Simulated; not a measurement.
# C3H6O (SMILES OC1CC1): BLYP/6-31G(d) (spherical functions)

Aim: the electronic atomisation energy of C3H6O at BLYP/6-31G* (spherical functions), from 4 runs. 

The calculation is run with an electronic-structure code.

45 further runs of the same task are left out: 45 set aside as unsound or not needed. Runs told in other sessions of the task aren't counted.

### Step 1. Starting point

The species is C3H6O (10 atoms), meant as a singlet with charge 0. As SMILES, `OC1CC1`. The shape is that of a PBE0-D4/def2-TZVP optimisation. This is one conformer, not always the lowest.

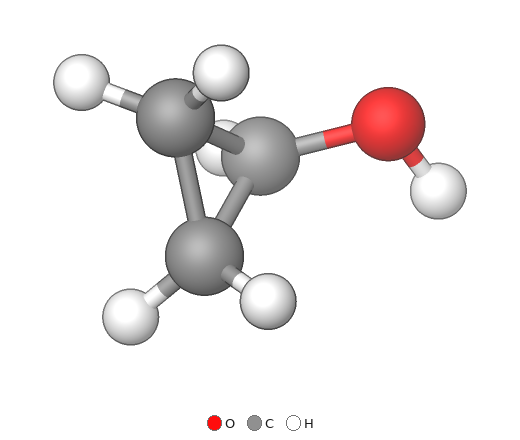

The structure, seen from a chosen angle (oxygen red, carbon grey, hydrogen white).

### Step 2. A single-point energy at BLYP/6-31G(d) (spherical functions)

The input, run.yaml:

```yaml
crystal:
  periodic: [false, false, false]
  atoms:
    - {symbol: O, position_ang: [-0.629730, 1.024550, -1.228680]}
    - {symbol: C, position_ang: [-0.551460, 0.357980, -0.008220]}
    - {symbol: C, position_ang: [0.184610, -0.941840, 0.071850]}
    - {symbol: C, position_ang: [0.787530, 0.320620, 0.629880]}
    - {symbol: H, position_ang: [-1.263000, 0.560590, -1.782990]}
    - {symbol: H, position_ang: [-1.414620, 0.488780, 0.641340]}
    - {symbol: H, position_ang: [-0.170770, -1.699780, 0.759090]}
    - {symbol: H, position_ang: [0.608360, -1.318730, -0.850920]}
    - {symbol: H, position_ang: [0.854450, 0.438620, 1.703810]}
    - {symbol: H, position_ang: [1.594630, 0.769200, 0.064850]}
basis:
  gaussian:
    orbitals: 6-31G_st_-spherical.json
hamiltonian:
  xc: {name: BLYP}
accuracy: high
output: {orbitals: {seedname: orbitals}}
```

The basis set 6-31G* is read from a file made from the Basis Set Exchange's data (not shown).

Started as:

```bash
$ dft run run.yaml --threads 1 --pin off --max-ram 3480MiB --events-out events.jsonl --progress --plain --runs-dir runs
```

The log of the run:

```text
Warning: RAYON_NUM_THREADS=1 ignored (pool sized by the plan → 1); use --threads N
Functional definition: BLYP
  name "BLYP"
  parameter beta = 0.0042
  parameter a = 0.04918
  parameter b = 0.132
  parameter c = 0.2533
  parameter d = 0.349
  exchange = b88_x(beta = beta)
  correlation = lyp_c(a = a, b = b, c = c, d = d)
1692 factors; integrals over basis functions are off by at most 2.9e-9 eV
mean field evaluation 1: about -5242.8476 eV, gradient 6.3e1 eV
mean field evaluation 2: about -5229.7542 eV, gradient 1.0e2 eV
mean field evaluation 4: about -5251.9429 eV, gradient 6.0e0 eV
mean field evaluation 8: about -5252.0004 eV, gradient 1.3e-1 eV
mean field evaluation 16: about -5252.0005 eV, gradient 4.5e-6 eV
mean field -5252.00047958 eV, -193.0074576908 hartree, gradient 8.1e-8 eV, S^2 0.000000; 0 other end points of the search recorded, 0 dependent functions left out
reference -5252.00052307 eV, -193.0074592889 hartree; 16, 16 occupied and 52, 52 virtual orbitals, 1692 factors
Total energy: -5252.00052307 eV, -193.0074592889 hartree
```

Wall time 4.2 s (1 thread of Arm Neoverse V2, shared host); peak memory 0.19 GiB.

### Step 3. The C atom

The input, run.yaml:

```yaml
crystal:
  periodic: [false, false, false]
  atoms:
    - {symbol: C, position_ang: [0.000000, 0.000000, 0.000000]}
basis:
  gaussian: {orbitals: 6-31G_st_-spherical.json}
magnetization: {spin_polarized: true, initial_magnetization: 2}
hamiltonian: {xc: {name: BLYP}}
accuracy: high
```

The basis set 6-31G* is read from a file made from the Basis Set Exchange's data (not shown).

Run the same way, it converges to -37.82999 Eh (log not shown).

### Step 4. The H atom at the same level

The input, job.yaml:

```yaml
crystal:
  periodic: [false, false, false]
  atoms:
    - {symbol: H, position_ang: [0.000000, 0.000000, 0.000000]}
basis:
  gaussian: {orbitals: "6-31G*"}
magnetization: {spin_polarized: true, initial_magnetization: 1}
hamiltonian: {xc: {name: BLYP}}
accuracy: high
```

Started as:

```bash
$ dft run job.yaml --threads 1 --pin off --max-ram 3480MiB --events-out events.jsonl --progress --plain --runs-dir runs
```

The log of the run:

```text
Warning: RAYON_NUM_THREADS=1 ignored (pool sized by the plan → 1); use --threads N
[... 9 set-up lines as earlier in the session ...]
3 factors; integrals over basis functions are off by at most 5.4e-10 eV
mean field evaluation 1: about -13.4819 eV, gradient 3.0e-1 eV
mean field evaluation 2: about -13.4827 eV, gradient 2.5e-2 eV
mean field evaluation 4: about -13.4818 eV, gradient 4.7e-6 eV
mean field evaluation 8: about -13.4818 eV, gradient 4.2e-8 eV
mean field -13.48175429 eV, -0.4954453319 hartree, gradient 4.2e-8 eV, S^2 0.750000; 0 other end points of the search recorded, 0 dependent functions left out
reference -13.48177882 eV, -0.4954462333 hartree; 1, 0 occupied and 1, 2 virtual orbitals, 3 factors
Total energy: -13.48177882 eV, -0.4954462333 hartree
```

It took 0.08 s on 1 thread of Arm Neoverse V2, shared host.

### Step 5. The O atom at the same level

The input, input.yaml:

```yaml
crystal:
  periodic: [false, false, false]
  atoms:
    - {symbol: O, position_ang: [0.000000, 0.000000, 0.000000]}
basis:
  gaussian:
    orbitals: 6-31G_st_-spherical.json
magnetization:
  spin_polarized: true
  initial_magnetization: 2
hamiltonian:
  xc: {name: BLYP}
accuracy: high
```

The basis set 6-31G* is read from a file made from the Basis Set Exchange's data (not shown).

Run the same way, it converges to -75.04555 Eh (log not shown).

### Step 6. Results

At BLYP/6-31G* (spherical functions):

| quantity | value |
| --- | --- |
| molecule: total energy | -193.00746 Eh |
| molecule: HOMO energy | -5.45 eV |
| molecule: LUMO energy | 1.62 eV |
| molecule: HOMO–LUMO gap | 7.06 eV |
| C atom: total energy | -37.82999 Eh |
| C atom: ⟨S²⟩ | 2.002 |
| H atom: total energy | -0.49545 Eh |
| H atom: ⟨S²⟩ | 0.750 |
| O atom: total energy | -75.04555 Eh |
| O atom: ⟨S²⟩ | 2.002 |
| electronic atomisation energy | 40.797 eV |

In words: Taking the molecule apart into free atoms costs 40.80 eV (3936 kJ/mol), before zero-point energy and without spin-orbit coupling.
